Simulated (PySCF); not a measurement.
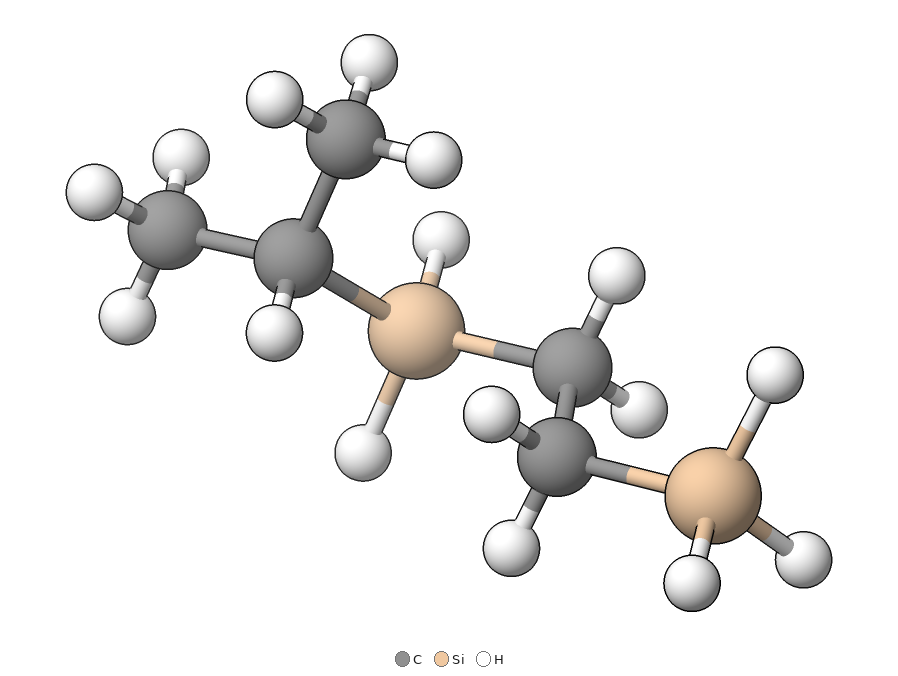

Computed geometry: PBE0-D3(BJ)/def2-SVP optimisation. No frequency run is at hand to confirm it as a minimum.

Draw it as a skeletal formula.

SMILES: CC(C)[SiH2]CC[SiH3]

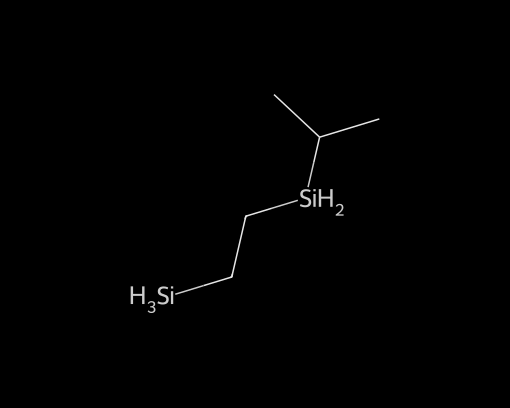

The PBE0-D3(BJ)/def2-SVP geometry optimisation behind this (23 atoms in its input) needed 4 min on one thread of Intel Xeon at 2.7 GHz, with a peak memory of 0.89 GiB. The host was shared with other jobs.
